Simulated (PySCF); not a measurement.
**C5H8F2O: density, localisation and related maps**

The calculation's input:

```
{"job": {"kind": "nmr", "xc": "PBE0", "basis": "pcSseg-1", "pop": false}, "charge": 0, "multiplicity": 1}
F      1.094200     1.175400     1.332700
C      0.227000     1.070500     0.255100
C     -1.190900     0.833600     0.685300
C     -1.499000    -0.568900     1.058300
C     -1.019600    -1.509400    -0.008500
C      0.396100    -1.143800    -0.433200
F      1.246900    -1.477900     0.594800
O      0.661700     0.154900    -0.696300
H      0.314200     2.091900    -0.291600
H     -1.818400     1.106100    -0.178300
H     -1.387100     1.552700     1.479900
H     -2.532600    -0.772400     1.126800
H     -0.897400    -0.826200     2.012200
H     -0.994000    -2.542800     0.309300
H     -1.672500    -1.606900    -0.828800
H      0.701200    -1.747600    -1.323900
```

Launched as:

```sh
OMP_NUM_THREADS=1 python probes_run.py task.json out
```

Geometry: GFN2-xTB, MD frame at 250 fs, 400 K.

These are results of PBE0/pcSseg-1, SCF density, gas phase, non-relativistic (PySCF 2.14.0), not measurements.

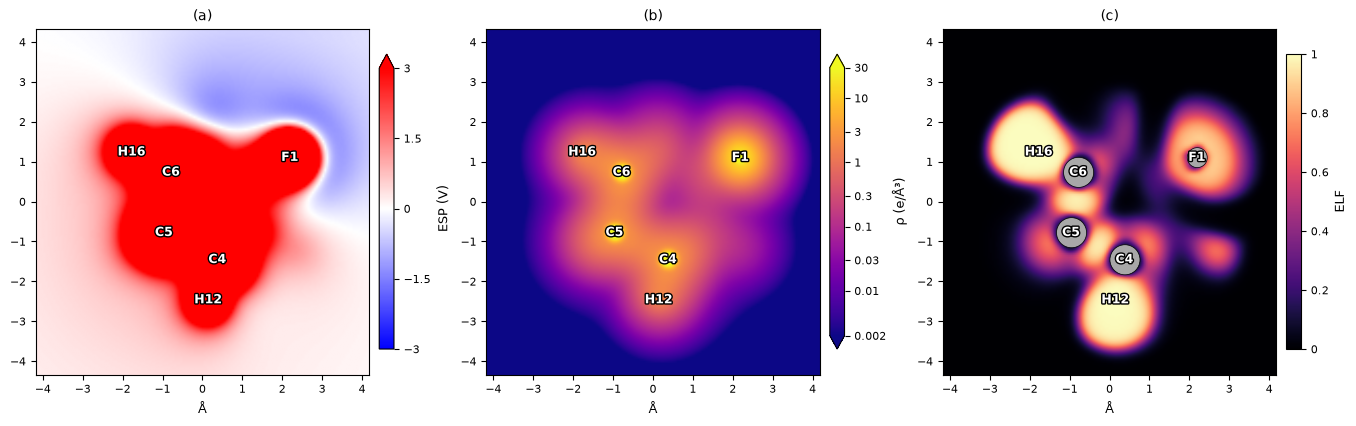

Figure 1. (a) electrostatic potential; (b) total electron density; (c) electron localisation function on the plane of atoms C4, C5 and C6. Grey discs cover the atomic cores in the ELF map.

Question: Describe what can be read from this map.

Answer: Atoms in the plane: F, C and H.
C–C (1.50 Å): the density is about 1.7 e/Å³ at the midpoint; the ELF peaks at about 0.95 between the atoms: a covalent bond.
C–H (1.06 Å): ρ is about 2.1 e/Å³ halfway; the ELF climbs to about 1 towards the hydrogen, as it does in any bond to H (an ordinary covalent bond to hydrogen).
The ELF also peaks beside F1, away from the bonds: lone-pair regions.
In this plane, outside the dense part of the molecule, the potential is most negative (−1.3 V) near F1.

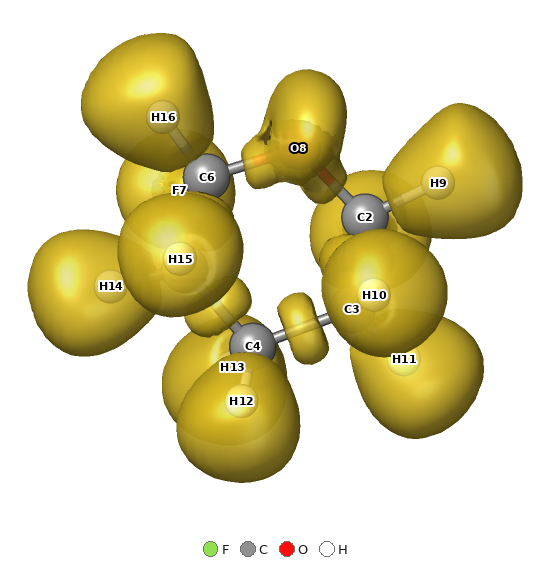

Figure 2. Isosurface of the ELF at 0.75 (yellow), seen at a tilt. Core shells and regions of very low density are left out.

Question: Identify the bonds, lone pairs and shells in this picture.

Answer: The ELF exceeds this value in four regions between bonded C–C atoms (shared pairs), eight regions around hydrogen nuclei, two regions on F in which the atom's valence shell and bonds are merged and one region on O in which the atom's valence shell and bonds are merged. Profiles from the grid: C–O (1.35 Å): the ELF peaks at about 0.90 between the atoms; a polar covalent bond. C–F (1.38 Å): the ELF peaks at about 0.85 between the atoms, as expected for a polar covalent bond.

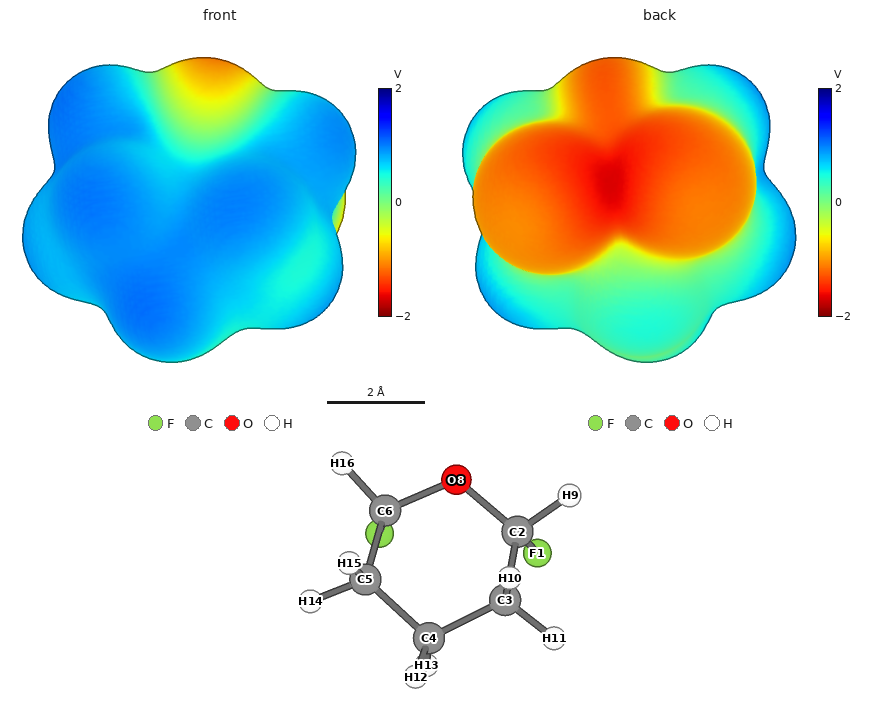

Figure 3. The molecular electrostatic potential painted on the density surface at 0.002 e/bohr³, seen from the front and from behind; the colour scale runs from red (negative) to blue (positive). The bare structure is drawn below in the same view.

Question: Where is the surface potential most negative and most positive?

Answer: The most negative region (about −1.6 V) lies over F1 and F7, the most positive (about +1.0 V) over C5, H12, H15 and H16.

Question: How polar is the molecule by this calculation?

Answer: Its dipole moment is 3.65 D.

Timing: the PBE0/pcSseg-1 NMR shielding run behind this (16 atoms in its input) took 20 s on one thread of AMD EPYC 9R45, with a peak memory of 0.8 GiB. The host was shared with other jobs, which can slow a run.
